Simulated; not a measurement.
# Br on the Zr(0001) surface

Br atoms on one face of a Zr(0001) slab of four planes, one for every nine atoms of the outermost plane. The atoms were relaxed with RPBE. Deeper planes are drawn paler.

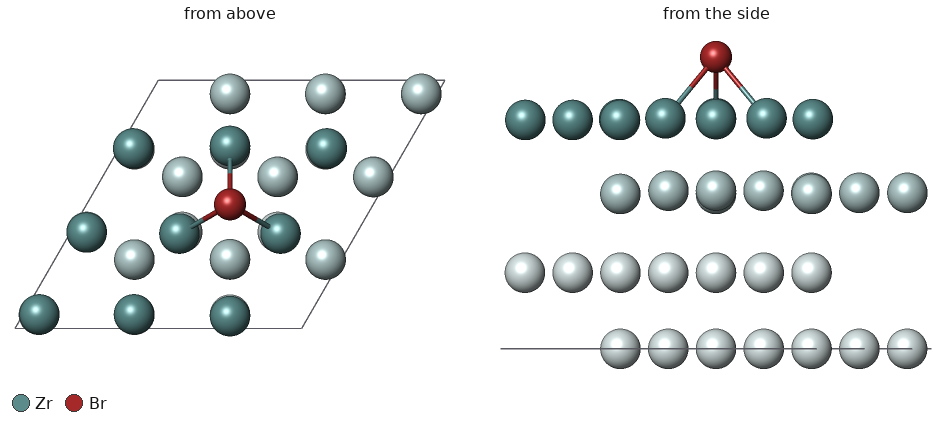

Each Br sits in a hollow between three atoms, 2.10 Å above the outermost plane of Zr, with Br–Zr distances of 2.86 Å. No atom of the second plane lies below it, which makes it the fcc hollow. Whether another site would be lower in energy isn't told by this run.

The run (relaxation of atoms, RPBE, Zr36Br, 37 atoms, k-mesh 4×4×1, cutoff 420 eV) took 13 min on 4 threads of Arm Neoverse V2, shared host.
